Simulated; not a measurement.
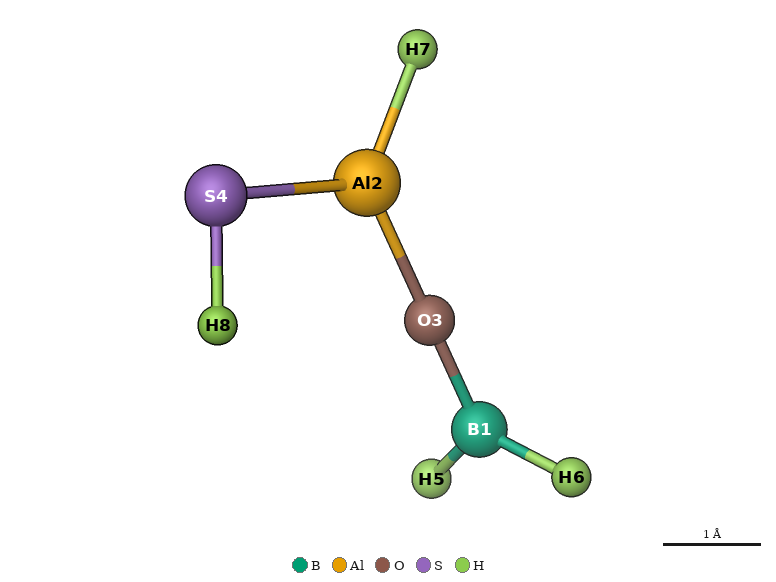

Atoms carry their numbers in the input. Computed geometry: PBE0-D4/def2-TZVP optimisation. No frequency run is at hand to confirm it as a minimum.

List the bonds and their lengths.

| bond | length (Å) |
| --- | --- |
| B1–O3 | 1.334 |
| B1–H5 | 1.204 |
| B1–H6 | 1.204 |
| Al2–O3 | 1.681 |
| Al2–S4 | 2.174 |
| Al2–H7 | 1.568 |
| S4–H8 | 1.345 |

Cost: the PBE0-D4/def2-TZVP run behind this (8 atoms in its input) took 41 s of wall time on 2 threads of Arm Neoverse V1. The host was shared, so the time is rough. The program was a development build.
